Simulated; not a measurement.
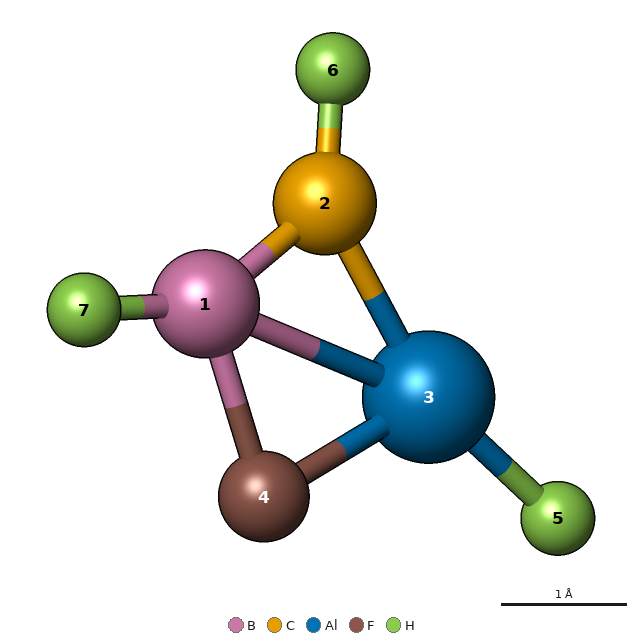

The atoms are numbered. The geometry was computed by an optimisation with PBE0-D4/def2-TZVP. No frequency run is at hand to confirm it as a minimum.

Give the bond lengths.

| bond | length (Å) |
| --- | --- |
| B1–C2 | 1.434 |
| B1–Al3 | 2.284 |
| B1–F4 | 1.632 |
| B1–H7 | 1.186 |
| C2–Al3 | 1.832 |
| C2–H6 | 1.077 |
| Al3–F4 | 1.812 |
| Al3–H5 | 1.572 |

Timing: the PBE0-D4/def2-TZVP run behind this (7 atoms in its input) took 25 s (wall time) on 2 threads of Arm Neoverse V2. The host was shared, so the time is rough. The program was a development build.
